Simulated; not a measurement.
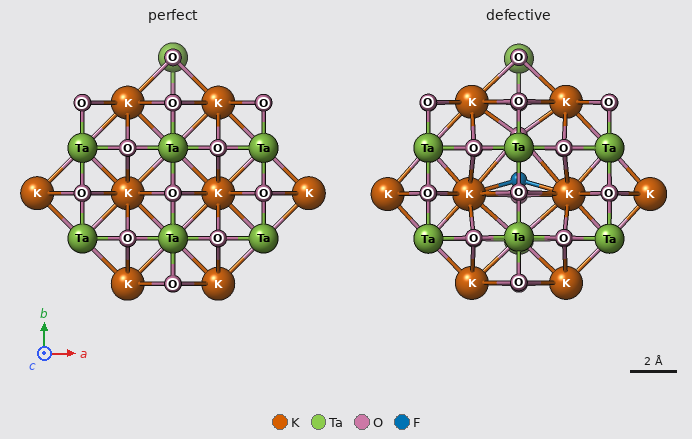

Left: perfect KTaO₃. Right: the same region with one point defect, after relaxing the atoms in a supercell of 40 sites. Style: ball-and-stick. Shown: the atoms within 6.0 Å of one point, in a slice 5.0 Å thick across the line of sight, along the c axis.

These are results of an electronic-structure code, DFT, PBEsol, PAW, plane waves, not measurements. Set-up: plane-wave cutoff 420 eV; k-point mesh 1 × 1 × 1; mesh shifted by (0.25, 0.25, 0.25); collinear spin. Fermi-Dirac smearing of 0.01 eV. A uniform background neutralises the charged cell. The axes drawn are those of the host's conventional cell.

Which defect is it?

An extra fluorine atom is put between the host's atoms (an interstitial).

The charge state of the cell is +1.

How does the lattice respond?

The F atom starts with 4 O at 1.99 to 2.00 Å, 2 K at 1.99 to 2.00 Å around its place and ends with 1 Ta at 2.02 Å, 2 O at 2.07 Å, 2 K at 2.36 Å. Of the host's atoms, an oxygen atom moves furthest from its site, by 0.55 Å. The F atom itself moves 0.80 Å from where it was put. The cell's net moment is 2.00 μB.

Limits of the set-up: the periodic images lie only 8.0 Å apart, so the values are limited by the cell's size; the cell is charged, on a uniform background, and energies carry no finite-size correction.

Run time: the PBEsol relaxation behind this (41 atoms in its input) took 10 s of wall time on one NVIDIA GB200 GPU, with 8 threads of Arm Neoverse V2. Command: `dft run in.yaml --threads 8 --pin off --max-ram 118750MiB --runs-dir r --events-out ev --progress --plain --backend cuda --devices 0, --max-vram 170GiB`. The machine was shared, so the time is rough. The program was a development build.
